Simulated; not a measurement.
**Ligand exchange: Y(CH3)F2 + GeH2F2 → YF3 + GeH2(CH3)F**

Gas-phase species: Y(CH3)F2, singlet; GeH2F2 `[F][GeH2][F]`, singlet; YF3 `[F][Y]([F])[F]`, singlet; GeH2(CH3)F, singlet. The partners trade CH3 for F: Y–CH3 and Ge–F bonds give way to Y–F and Ge–CH3.

Shapes, held fixed at every level: PBE0-D4/def2-TZVP. Programs: an electronic-structure code. Electronic energies: no zero-point or thermal term.

```tsv
level	kind	ΔE (kJ/mol)	less CCSD(T)/def2-TZVPP
HF/def2-SVP	Hartree–Fock	-190.9	-17.6
HF/def2-TZVPP	Hartree–Fock	-172.2	+1.1
SPW92/def2-TZVPP	LDA	-178.5	-5.2
PBE0-D4/def2-TZVPP	global hybrid	-179.6	-6.3
r2SCAN0-D4/def2-TZVPP	global hybrid	-178.5	-5.2
wB97X-V/def2-TZVPP	range-separated hybrid	-181.0	-7.7
CCSD(T)/def2-TZVPP	coupled cluster or CI	-173.3	0.0
```

The highest level, CCSD(T)/def2-TZVPP, gives ΔE = -173.3 kJ/mol; the levels span -190.9 to -172.2. The column of differences is taken from that level and isn't an error. No measured value is set beside it here. For atoms past krypton def2 sets carry core potentials with scalar relativity. Relativity is left out for Ge. Outer-core shells of Ge, Y are correlated, in sets that cover them unevenly. CCSD(T)/def2-TZVPP lies outside the range of the other correlated levels here, so it shouldn't be taken on trust.

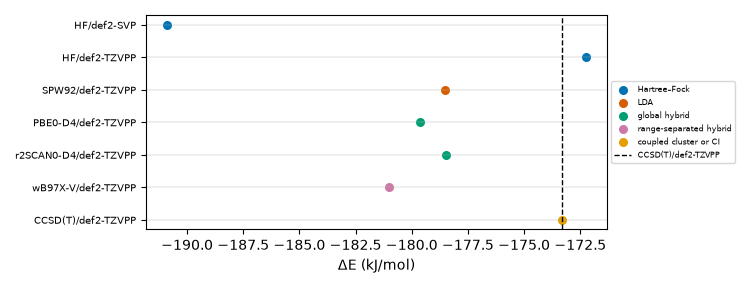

The values of the table, level by level.

Cost: 27 timed runs behind this (inputs of 4 to 8 atoms) took 0.7 to 66 s of wall time each (median 2.9 s), on 2 to 4 threads (processor not recorded). For example: PBE0-D4/def2-TZVPP single point (4 runs), 1.4 to 2.1 s each; CCSD(T)/def2-TZVPP single point (4 runs), 8 to 52 s each. This isn't a like-for-like benchmark. The program was a development build.
